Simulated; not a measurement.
# Molecular dynamics of BNH5Cl (part 1 of 5)

System: BNH5Cl.
Method: RKS r2SCAN-D4/def2-SVP.

It belongs to a series of runs on one base structure; here: dynamics from the highest image of the converged band. Figures and captions count atoms from 1; the log counts them from 0 in places.

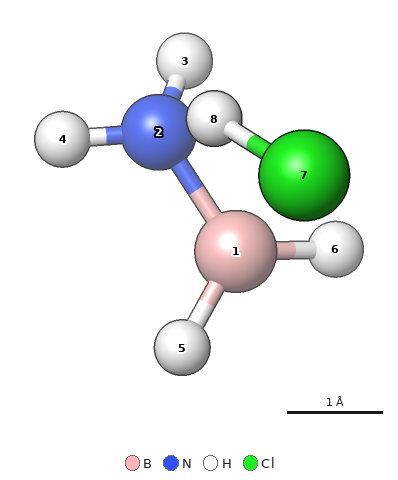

Fig. 1: The structure as given in the input (ball-and-stick view, seen at a tilt; atoms are numbered from 1 in the order of the input). Bond lengths as drawn: B–H 1.20 Å, B–N 1.49 Å, Cl–H 1.51 Å and H–N 1.02 Å.

### The input
```yaml
crystal:
  periodic: [false, false, false]
  atoms:
    - { symbol: B, position_ang: [-0.005872, 0.037434, 0.259422] }
    - { symbol: "N", position_ang: [-0.006175, 0.03372, 1.754156] }
    - { symbol: H, position_ang: [-0.803219, -0.371518, 2.240129] }
    - { symbol: H, position_ang: [0.867731, -0.154371, 2.240569] }
    - { symbol: H, position_ang: [1.063056, 0.023005, -0.286833] }
    - { symbol: H, position_ang: [-1.034872, -0.249873, -0.28804] }
    - { symbol: Cl, position_ang: [-0.322082, 2.475072, 0.526656] }
    - { symbol: H, position_ang: [-0.179067, 1.368831, 1.550042] }
basis:
  gaussian: { orbitals: def2-SVP }
hamiltonian:
  xc: r2scan
  dispersion: d4
md:
  timestep: 0.5
  n_steps: 200
  ensemble: nve
  temperature: 100.0
  initial_velocities: maxwell_boltzmann
  seed: 2738
```

Hardware: 1 thread of Arm Neoverse V1, 24 GiB of memory available, shared host.

Run as:
```bash
dft run input.yaml --threads 1 --pin off --max-ram 2048MiB --backend cpu --events-out ev --progress --plain --runs-dir out
```

### The program's output
```
Engine: dft, aarch64-unknown-linux-gnu
Functional definition: r2SCAN
  parameter k0 = 0.174
  parameter k1 = 0.065
  parameter a1 = 4.9479
  exchange = r2scan_x(k0 = k0, k1 = k1, a1 = a1)
  correlation = r2scan_c
811 factors; their error is unknown
mean field evaluation 1: about -14758.4621 eV, gradient 4.7e1 eV
mean field evaluation 2: about -14751.5078 eV, gradient 7.1e1 eV
mean field evaluation 4: about -14763.0776 eV, gradient 2.4e0 eV
mean field evaluation 8: about -14763.0918 eV, gradient 2.3e-2 eV
mean field evaluation 16: about -14763.0567 eV, gradient 7.6e-6 eV
mean field -14763.05670226 eV, -542.5323270488 hartree, gradient 8.3e-6 eV, S^2 0.000000; 0 other end points of the search recorded, 0 dependent functions left out
the calculation of the forces begins
reference -14763.05671017 eV, -542.5323273397 hartree; 17, 17 occupied and 54, 54 virtual orbitals, 811 factors
md step     0: t =     0.00 fs  T =   100.0 K  F+E_penalty+E_count = -14763.08386511 eV  E_kin = 0.077556 eV  conserved = -14763.00630911 eV  (27 SCF iters)
these checks for a lower state are left out or cut short: starts, cluster_reference, orbital_swaps, neighbouring_geometries, increment
811 factors; their error is unknown
mean field -14763.05549553 eV, -542.5322827023 hartree, gradient 2.5e-5 eV, S^2 0.000000; 0 other end points of the search recorded, 0 dependent functions left out
the calculation of the forces begins
reference -14763.05550345 eV, -542.5322829932 hartree; 17, 17 occupied and 54, 54 virtual orbitals, 811 factors
md step     1: t =     0.50 fs  T =    98.5 K  F+E_penalty+E_count = -14763.08265849 eV  E_kin = 0.076375 eV  conserved = -14763.00628370 eV  (28 SCF iters)
[... from here on the SCF iterations and repeated set-up lines of each step are left out, up to the last step ...]
md step     2: t =     1.00 fs  T =    94.3 K  F+E_penalty+E_count = -14763.07936410 eV  E_kin = 0.073149 eV  conserved = -14763.00621509 eV  (28 SCF iters)
md step     3: t =     1.50 fs  T =    88.9 K  F+E_penalty+E_count = -14763.07504781 eV  E_kin = 0.068917 eV  conserved = -14763.00613034 eV  (29 SCF iters)
md step     4: t =     2.00 fs  T =    83.8 K  F+E_penalty+E_count = -14763.07102048 eV  E_kin = 0.064955 eV  conserved = -14763.00606506 eV  (28 SCF iters)
md step     5: t =     2.50 fs  T =    80.3 K  F+E_penalty+E_count = -14763.06829287 eV  E_kin = 0.062248 eV  conserved = -14763.00604467 eV  (29 SCF iters)
md step     6: t =     3.00 fs  T =    78.8 K  F+E_penalty+E_count = -14763.06718737 eV  E_kin = 0.061117 eV  conserved = -14763.00607047 eV  (30 SCF iters)
md step     7: t =     3.50 fs  T =    78.9 K  F+E_penalty+E_count = -14763.06731665 eV  E_kin = 0.061196 eV  conserved = -14763.00612023 eV  (29 SCF iters)
md step     8: t =     4.00 fs  T =    79.6 K  F+E_penalty+E_count = -14763.06791907 eV  E_kin = 0.061756 eV  conserved = -14763.00616295 eV  (29 SCF iters)
md step     9: t =     4.50 fs  T =    80.1 K  F+E_penalty+E_count = -14763.06833352 eV  E_kin = 0.062157 eV  conserved = -14763.00617642 eV  (29 SCF iters)
md step    10: t =     5.00 fs  T =    80.2 K  F+E_penalty+E_count = -14763.06834928 eV  E_kin = 0.062194 eV  conserved = -14763.00615565 eV  (29 SCF iters)
md step    11: t =     5.50 fs  T =    80.2 K  F+E_penalty+E_count = -14763.06828611 eV  E_kin = 0.062173 eV  conserved = -14763.00611304 eV  (29 SCF iters)
md step    12: t =     6.00 fs  T =    80.9 K  F+E_penalty+E_count = -14763.06881271 eV  E_kin = 0.062743 eV  conserved = -14763.00606939 eV  (29 SCF iters)
md step    13: t =     6.50 fs  T =    83.3 K  F+E_penalty+E_count = -14763.07062619 eV  E_kin = 0.064581 eV  conserved = -14763.00604537 eV  (28 SCF iters)
md step    14: t =     7.00 fs  T =    87.8 K  F+E_penalty+E_count = -14763.07413018 eV  E_kin = 0.068076 eV  conserved = -14763.00605403 eV  (28 SCF iters)
md step    15: t =     7.50 fs  T =    94.3 K  F+E_penalty+E_count = -14763.07922521 eV  E_kin = 0.073127 eV  conserved = -14763.00609804 eV  (28 SCF iters)
md step    16: t =     8.00 fs  T =   102.0 K  F+E_penalty+E_count = -14763.08527183 eV  E_kin = 0.079104 eV  conserved = -14763.00616776 eV  (28 SCF iters)
md step    17: t =     8.50 fs  T =   109.6 K  F+E_penalty+E_count = -14763.09124763 eV  E_kin = 0.085005 eV  conserved = -14763.00624308 eV  (29 SCF iters)
md step    18: t =     9.00 fs  T =   115.7 K  F+E_penalty+E_count = -14763.09606672 eV  E_kin = 0.089768 eV  conserved = -14763.00629869 eV  (25 SCF iters)
md step    19: t =     9.50 fs  T =   119.5 K  F+E_penalty+E_count = -14763.09897328 eV  E_kin = 0.092660 eV  conserved = -14763.00631297 eV  (28 SCF iters)
md step    20: t =    10.00 fs  T =   120.7 K  F+E_penalty+E_count = -14763.09986713 eV  E_kin = 0.093589 eV  conserved = -14763.00627833 eV  (28 SCF iters)
md step    21: t =    10.50 fs  T =   120.2 K  F+E_penalty+E_count = -14763.09940509 eV  E_kin = 0.093198 eV  conserved = -14763.00620747 eV  (28 SCF iters)
md step    22: t =    11.00 fs  T =   119.5 K  F+E_penalty+E_count = -14763.09879007 eV  E_kin = 0.092661 eV  conserved = -14763.00612898 eV  (28 SCF iters)
md step    23: t =    11.50 fs  T =   120.2 K  F+E_penalty+E_count = -14763.09931718 eV  E_kin = 0.093243 eV  conserved = -14763.00607418 eV  (28 SCF iters)
md step    24: t =    12.00 fs  T =   123.6 K  F+E_penalty+E_count = -14763.10189230 eV  E_kin = 0.095832 eV  conserved = -14763.00605997 eV  (28 SCF iters)
md step    25: t =    12.50 fs  T =   129.8 K  F+E_penalty+E_count = -14763.10677125 eV  E_kin = 0.100689 eV  conserved = -14763.00608230 eV  (29 SCF iters)
md step    26: t =    13.00 fs  T =   138.6 K  F+E_penalty+E_count = -14763.11362148 eV  E_kin = 0.107499 eV  conserved = -14763.00612264 eV  (29 SCF iters)
md step    27: t =    13.50 fs  T =   149.1 K  F+E_penalty+E_count = -14763.12180859 eV  E_kin = 0.115647 eV  conserved = -14763.00616142 eV  (29 SCF iters)
md step    28: t =    14.00 fs  T =   160.6 K  F+E_penalty+E_count = -14763.13070603 eV  E_kin = 0.124518 eV  conserved = -14763.00618783 eV  (29 SCF iters)
md step    29: t =    14.50 fs  T =   172.4 K  F+E_penalty+E_count = -14763.13987397 eV  E_kin = 0.133672 eV  conserved = -14763.00620157 eV  (29 SCF iters)
md step    30: t =    15.00 fs  T =   184.2 K  F+E_penalty+E_count = -14763.14907196 eV  E_kin = 0.142863 eV  conserved = -14763.00620903 eV  (29 SCF iters)
md step    31: t =    15.50 fs  T =   195.9 K  F+E_penalty+E_count = -14763.15815905 eV  E_kin = 0.151941 eV  conserved = -14763.00621851 eV  (29 SCF iters)
md step    32: t =    16.00 fs  T =   207.2 K  F+E_penalty+E_count = -14763.16696134 eV  E_kin = 0.160725 eV  conserved = -14763.00623600 eV  (29 SCF iters)
md step    33: t =    16.50 fs  T =   217.8 K  F+E_penalty+E_count = -14763.17517711 eV  E_kin = 0.168915 eV  conserved = -14763.00626212 eV  (30 SCF iters)
md step    34: t =    17.00 fs  T =   227.0 K  F+E_penalty+E_count = -14763.18236933 eV  E_kin = 0.176078 eV  conserved = -14763.00629089 eV  (29 SCF iters)
md step    35: t =    17.50 fs  T =   234.4 K  F+E_penalty+E_count = -14763.18807012 eV  E_kin = 0.181761 eV  conserved = -14763.00630954 eV  (29 SCF iters)
md step    36: t =    18.00 fs  T =   239.4 K  F+E_penalty+E_count = -14763.19198841 eV  E_kin = 0.185686 eV  conserved = -14763.00630206 eV  (26 SCF iters)
md step    37: t =    18.50 fs  T =   242.4 K  F+E_penalty+E_count = -14763.19425964 eV  E_kin = 0.188003 eV  conserved = -14763.00625660 eV  (29 SCF iters)
md step    38: t =    19.00 fs  T =   244.3 K  F+E_penalty+E_count = -14763.19562207 eV  E_kin = 0.189448 eV  conserved = -14763.00617427 eV  (30 SCF iters)
md step    39: t =    19.50 fs  T =   246.7 K  F+E_penalty+E_count = -14763.19738568 eV  E_kin = 0.191311 eV  conserved = -14763.00607476 eV  (29 SCF iters)
md step    40: t =    20.00 fs  T =   251.6 K  F+E_penalty+E_count = -14763.20111511 eV  E_kin = 0.195123 eV  conserved = -14763.00599227 eV  (29 SCF iters)
md step    41: t =    20.50 fs  T =   260.6 K  F+E_penalty+E_count = -14763.20809378 eV  E_kin = 0.202132 eV  conserved = -14763.00596177 eV  (28 SCF iters)
md step    42: t =    21.00 fs  T =   274.4 K  F+E_penalty+E_count = -14763.21879136 eV  E_kin = 0.212791 eV  conserved = -14763.00600035 eV  (28 SCF iters)
md step    43: t =    21.50 fs  T =   292.1 K  F+E_penalty+E_count = -14763.23260872 eV  E_kin = 0.226511 eV  conserved = -14763.00609739 eV  (28 SCF iters)
md step    44: t =    22.00 fs  T =   311.8 K  F+E_penalty+E_count = -14763.24804052 eV  E_kin = 0.241819 eV  conserved = -14763.00622190 eV  (28 SCF iters)
md step    45: t =    22.50 fs  T =   331.1 K  F+E_penalty+E_count = -14763.26316018 eV  E_kin = 0.256822 eV  conserved = -14763.00633789 eV  (29 SCF iters)
md step    46: t =    23.00 fs  T =   347.8 K  F+E_penalty+E_count = -14763.27618871 eV  E_kin = 0.269771 eV  conserved = -14763.00641821 eV  (28 SCF iters)
md step    47: t =    23.50 fs  T =   360.4 K  F+E_penalty+E_count = -14763.28593212 eV  E_kin = 0.279484 eV  conserved = -14763.00644848 eV  (28 SCF iters)
md step    48: t =    24.00 fs  T =   368.2 K  F+E_penalty+E_count = -14763.29201340 eV  E_kin = 0.285589 eV  conserved = -14763.00642477 eV  (29 SCF iters)
md step    49: t =    24.50 fs  T =   372.1 K  F+E_penalty+E_count = -14763.29492968 eV  E_kin = 0.288579 eV  conserved = -14763.00635034 eV  (28 SCF iters)
md step    50: t =    25.00 fs  T =   373.6 K  F+E_penalty+E_count = -14763.29597313 eV  E_kin = 0.289735 eV  conserved = -14763.00623858 eV  (29 SCF iters)
md step    51: t =    25.50 fs  T =   375.1 K  F+E_penalty+E_count = -14763.29699171 eV  E_kin = 0.290876 eV  conserved = -14763.00611606 eV  (29 SCF iters)
md step    52: t =    26.00 fs  T =   379.0 K  F+E_penalty+E_count = -14763.29995419 eV  E_kin = 0.293934 eV  conserved = -14763.00602058 eV  (29 SCF iters)
md step    53: t =    26.50 fs  T =   387.3 K  F+E_penalty+E_count = -14763.30636571 eV  E_kin = 0.300378 eV  conserved = -14763.00598775 eV  (28 SCF iters)
md step    54: t =    27.00 fs  T =   400.6 K  F+E_penalty+E_count = -14763.31673744 eV  E_kin = 0.310706 eV  conserved = -14763.00603174 eV  (29 SCF iters)
md step    55: t =    27.50 fs  T =   418.1 K  F+E_penalty+E_count = -14763.33039091 eV  E_kin = 0.324257 eV  conserved = -14763.00613368 eV  (26 SCF iters)
md step    56: t =    28.00 fs  T =   437.7 K  F+E_penalty+E_count = -14763.34575150 eV  E_kin = 0.339501 eV  conserved = -14763.00625044 eV  (29 SCF iters)
md step    57: t =    28.50 fs  T =   457.3 K  F+E_penalty+E_count = -14763.36099380 eV  E_kin = 0.354654 eV  conserved = -14763.00634009 eV  (30 SCF iters)
md step    58: t =    29.00 fs  T =   474.9 K  F+E_penalty+E_count = -14763.37467093 eV  E_kin = 0.368287 eV  conserved = -14763.00638423 eV  (29 SCF iters)
md step    59: t =    29.50 fs  T =   489.5 K  F+E_penalty+E_count = -14763.38600165 eV  E_kin = 0.379610 eV  conserved = -14763.00639128 eV  (29 SCF iters)
md step    60: t =    30.00 fs  T =   500.8 K  F+E_penalty+E_count = -14763.39476711 eV  E_kin = 0.388387 eV  conserved = -14763.00638028 eV  (30 SCF iters)
md step    61: t =    30.50 fs  T =   508.9 K  F+E_penalty+E_count = -14763.40104773 eV  E_kin = 0.394686 eV  conserved = -14763.00636188 eV  (30 SCF iters)
md step    62: t =    31.00 fs  T =   514.1 K  F+E_penalty+E_count = -14763.40507657 eV  E_kin = 0.398745 eV  conserved = -14763.00633147 eV  (29 SCF iters)
md step    63: t =    31.50 fs  T =   517.1 K  F+E_penalty+E_count = -14763.40730521 eV  E_kin = 0.401026 eV  conserved = -14763.00627889 eV  (28 SCF iters)
md step    64: t =    32.00 fs  T =   518.8 K  F+E_penalty+E_count = -14763.40855111 eV  E_kin = 0.402350 eV  conserved = -14763.00620156 eV  (30 SCF iters)
md step    65: t =    32.50 fs  T =   520.8 K  F+E_penalty+E_count = -14763.41002558 eV  E_kin = 0.403914 eV  conserved = -14763.00611167 eV  (30 SCF iters)
md step    66: t =    33.00 fs  T =   524.9 K  F+E_penalty+E_count = -14763.41313704 eV  E_kin = 0.407104 eV  conserved = -14763.00603292 eV  (30 SCF iters)
md step    67: t =    33.50 fs  T =   532.7 K  F+E_penalty+E_count = -14763.41911791 eV  E_kin = 0.413127 eV  conserved = -14763.00599120 eV  (29 SCF iters)
md step    68: t =    34.00 fs  T =   544.9 K  F+E_penalty+E_count = -14763.42861668 eV  E_kin = 0.422611 eV  conserved = -14763.00600546 eV  (30 SCF iters)
md step    69: t =    34.50 fs  T =   561.3 K  F+E_penalty+E_count = -14763.44140103 eV  E_kin = 0.435320 eV  conserved = -14763.00608118 eV  (29 SCF iters)
md step    70: t =    35.00 fs  T =   580.3 K  F+E_penalty+E_count = -14763.45627440 eV  E_kin = 0.450066 eV  conserved = -14763.00620808 eV  (29 SCF iters)
md step    71: t =    35.50 fs  T =   599.4 K  F+E_penalty+E_count = -14763.47125167 eV  E_kin = 0.464892 eV  conserved = -14763.00635954 eV  (29 SCF iters)
md step    72: t =    36.00 fs  T =   615.7 K  F+E_penalty+E_count = -14763.48399466 eV  E_kin = 0.477499 eV  conserved = -14763.00649522 eV  (29 SCF iters)
md step    73: t =    36.50 fs  T =   626.5 K  F+E_penalty+E_count = -14763.49245296 eV  E_kin = 0.485884 eV  conserved = -14763.00656946 eV  (26 SCF iters)
md step    74: t =    37.00 fs  T =   630.5 K  F+E_penalty+E_count = -14763.49557086 eV  E_kin = 0.489025 eV  conserved = -14763.00654632 eV  (29 SCF iters)
md step    75: t =    37.50 fs  T =   628.5 K  F+E_penalty+E_count = -14763.49382208 eV  E_kin = 0.487404 eV  conserved = -14763.00641845 eV  (28 SCF iters)
md step    76: t =    38.00 fs  T =   622.9 K  F+E_penalty+E_count = -14763.48928692 eV  E_kin = 0.483066 eV  conserved = -14763.00622057 eV  (29 SCF iters)
md step    77: t =    38.50 fs  T =   617.7 K  F+E_penalty+E_count = -14763.48508518 eV  E_kin = 0.479060 eV  conserved = -14763.00602489 eV  (28 SCF iters)
md step    78: t =    39.00 fs  T =   616.8 K  F+E_penalty+E_count = -14763.48426165 eV  E_kin = 0.478351 eV  conserved = -14763.00591110 eV  (28 SCF iters)
md step    79: t =    39.50 fs  T =   622.3 K  F+E_penalty+E_count = -14763.48857437 eV  E_kin = 0.482648 eV  conserved = -14763.00592666 eV  (28 SCF iters)
md step    80: t =    40.00 fs  T =   634.0 K  F+E_penalty+E_count = -14763.49778358 eV  E_kin = 0.491723 eV  conserved = -14763.00606057 eV  (29 SCF iters)
md step    81: t =    40.50 fs  T =   649.3 K  F+E_penalty+E_count = -14763.50982066 eV  E_kin = 0.503570 eV  conserved = -14763.00625112 eV  (29 SCF iters)
md step    82: t =    41.00 fs  T =   664.4 K  F+E_penalty+E_count = -14763.52172106 eV  E_kin = 0.515300 eV  conserved = -14763.00642133 eV  (29 SCF iters)
md step    83: t =    41.50 fs  T =   676.0 K  F+E_penalty+E_count = -14763.53079909 eV  E_kin = 0.524283 eV  conserved = -14763.00651593 eV  (29 SCF iters)
md step    84: t =    42.00 fs  T =   682.1 K  F+E_penalty+E_count = -14763.53550499 eV  E_kin = 0.528985 eV  conserved = -14763.00651972 eV  (29 SCF iters)
md step    85: t =    42.50 fs  T =   682.4 K  F+E_penalty+E_count = -14763.53568625 eV  E_kin = 0.529235 eV  conserved = -14763.00645156 eV  (29 SCF iters)
md step    86: t =    43.00 fs  T =   678.2 K  F+E_penalty+E_count = -14763.53232538 eV  E_kin = 0.525979 eV  conserved = -14763.00634621 eV  (29 SCF iters)
md step    87: t =    43.50 fs  T =   671.5 K  F+E_penalty+E_count = -14763.52701631 eV  E_kin = 0.520779 eV  conserved = -14763.00623749 eV  (29 SCF iters)
md step    88: t =    44.00 fs  T =   664.4 K  F+E_penalty+E_count = -14763.52143938 eV  E_kin = 0.515291 eV  conserved = -14763.00614851 eV  (29 SCF iters)
md step    89: t =    44.50 fs  T =   658.7 K  F+E_penalty+E_count = -14763.51699002 eV  E_kin = 0.510900 eV  conserved = -14763.00608991 eV  (29 SCF iters)
md step    90: t =    45.00 fs  T =   655.7 K  F+E_penalty+E_count = -14763.51460452 eV  E_kin = 0.508543 eV  conserved = -14763.00606109 eV  (29 SCF iters)
md step    91: t =    45.50 fs  T =   655.9 K  F+E_penalty+E_count = -14763.51475802 eV  E_kin = 0.508703 eV  conserved = -14763.00605527 eV  (30 SCF iters)
md step    92: t =    46.00 fs  T =   659.5 K  F+E_penalty+E_count = -14763.51755922 eV  E_kin = 0.511493 eV  conserved = -14763.00606622 eV  (26 SCF iters)
md step    93: t =    46.50 fs  T =   666.3 K  F+E_penalty+E_count = -14763.52284116 eV  E_kin = 0.516747 eV  conserved = -14763.00609399 eV  (29 SCF iters)
md step    94: t =    47.00 fs  T =   675.7 K  F+E_penalty+E_count = -14763.53015948 eV  E_kin = 0.524013 eV  conserved = -14763.00614639 eV  (30 SCF iters)
md step    95: t =    47.50 fs  T =   686.5 K  F+E_penalty+E_count = -14763.53868068 eV  E_kin = 0.532448 eV  conserved = -14763.00623266 eV  (30 SCF iters)
md step    96: t =    48.00 fs  T =   697.2 K  F+E_penalty+E_count = -14763.54706346 eV  E_kin = 0.540714 eV  conserved = -14763.00634916 eV  (29 SCF iters)
md step    97: t =    48.50 fs  T =   705.4 K  F+E_penalty+E_count = -14763.55353750 eV  E_kin = 0.547069 eV  conserved = -14763.00646872 eV  (29 SCF iters)
md step    98: t =    49.00 fs  T =   708.9 K  F+E_penalty+E_count = -14763.55633795 eV  E_kin = 0.549795 eV  conserved = -14763.00654261 eV  (29 SCF iters)
md step    99: t =    49.50 fs  T =   706.5 K  F+E_penalty+E_count = -14763.55444363 eV  E_kin = 0.547921 eV  conserved = -14763.00652275 eV  (29 SCF iters)
md step   100: t =    50.00 fs  T =   698.7 K  F+E_penalty+E_count = -14763.54828307 eV  E_kin = 0.541890 eV  conserved = -14763.00639352 eV  (29 SCF iters)
md step   101: t =    50.50 fs  T =   688.2 K  F+E_penalty+E_count = -14763.53993912 eV  E_kin = 0.533747 eV  conserved = -14763.00619173 eV  (29 SCF iters)
md step   102: t =    51.00 fs  T =   679.0 K  F+E_penalty+E_count = -14763.53256636 eV  E_kin = 0.526569 eV  conserved = -14763.00599760 eV  (29 SCF iters)
md step   103: t =    51.50 fs  T =   674.7 K  F+E_penalty+E_count = -14763.52917020 eV  E_kin = 0.523274 eV  conserved = -14763.00589592 eV  (29 SCF iters)
md step   104: t =    52.00 fs  T =   677.4 K  F+E_penalty+E_count = -14763.53132094 eV  E_kin = 0.525390 eV  conserved = -14763.00593135 eV  (29 SCF iters)
md step   105: t =    52.50 fs  T =   686.5 K  F+E_penalty+E_count = -14763.53847361 eV  E_kin = 0.532388 eV  conserved = -14763.00608546 eV  (30 SCF iters)
md step   106: t =    53.00 fs  T =   698.8 K  F+E_penalty+E_count = -14763.54823425 eV  E_kin = 0.541943 eV  conserved = -14763.00629128 eV  (29 SCF iters)
md step   107: t =    53.50 fs  T =   710.3 K  F+E_penalty+E_count = -14763.55736746 eV  E_kin = 0.550896 eV  conserved = -14763.00647112 eV  (29 SCF iters)
md step   108: t =    54.00 fs  T =   717.4 K  F+E_penalty+E_count = -14763.56299169 eV  E_kin = 0.556422 eV  conserved = -14763.00657003 eV  (30 SCF iters)
md step   109: t =    54.50 fs  T =   718.0 K  F+E_penalty+E_count = -14763.56345520 eV  E_kin = 0.556887 eV  conserved = -14763.00656853 eV  (30 SCF iters)
md step   110: t =    55.00 fs  T =   712.0 K  F+E_penalty+E_count = -14763.55867698 eV  E_kin = 0.552199 eV  conserved = -14763.00647777 eV  (27 SCF iters)
md step   111: t =    55.50 fs  T =   701.0 K  F+E_penalty+E_count = -14763.55000035 eV  E_kin = 0.543671 eV  conserved = -14763.00632908 eV  (29 SCF iters)
md step   112: t =    56.00 fs  T =   688.0 K  F+E_penalty+E_count = -14763.53971219 eV  E_kin = 0.533548 eV  conserved = -14763.00616394 eV  (30 SCF iters)
md step   113: t =    56.50 fs  T =   676.1 K  F+E_penalty+E_count = -14763.53038408 eV  E_kin = 0.524358 eV  conserved = -14763.00602560 eV  (29 SCF iters)
```

Run time: the r2SCAN-D4/def2-SVP dynamics run behind this (8 atoms in its input) needed 11 min on one thread of Arm Neoverse V1. The machine was shared, so the time is rough. The program was a development build.
